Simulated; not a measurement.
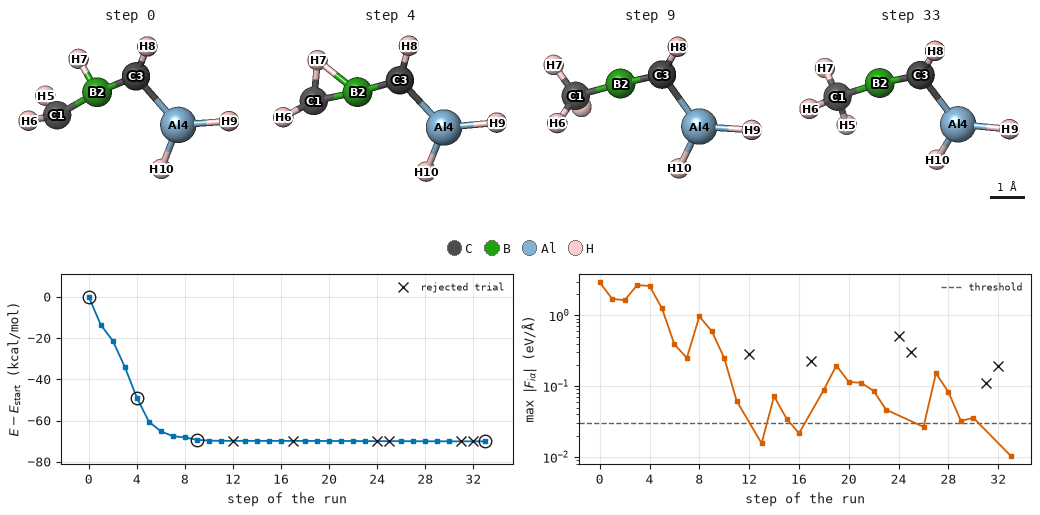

Frames of a relaxation of C2H6AlB, marked on the history of the run. Style: ball-and-stick. Shown at a tilt.



Method: RKS PBE-D4/def2-SVP. (force threshold 0.03 eV/Å; at most 250 steps)

**What happens along the run?**

The energy falls by 70.1 kcal/mol in 27 accepted moves (33 points after the start). The largest force component goes from 2.9 to 0.01 eV/Å. The line search rejected the trial steps at points 12, 17, 24, 25, 31, 32 of the run, counted from 0. The forces were under the threshold at step 13 (counted from 0), but the run went on from there. The largest move after the best rigid fit is that of H7, 1.40 Å. By element the largest moves are H 1.40 Å, C 0.56 Å, B 0.36 Å, Al 0.07 Å. Near-neighbour distances that change, for instance: B2–H7 1.150 → 2.199 Å, C1–H7 1.827 → 1.110 Å, C1–H5 1.093 → 1.111 Å, B2–C3 1.368 → 1.386 Å. New bonds form, among them: C1–H7 (1.83 → 1.11 Å). Bonds break, among them: B2–H7 (1.15 → 2.20 Å). Among the angles between lasting bonds that change: B2–C1–H5 111.9° → 109.1°. Cost: 55 s on 2 threads of Arm Neoverse V1, on a shared host. From step 0 to 4: H7 moves most (0.62 Å), energy −48.9 kcal/mol. From step 4 to 9: H7 moves most (0.80 Å), energy −20.4 kcal/mol. From step 9 to 33: H5 moves most (0.67 Å), energy −0.75 kcal/mol.
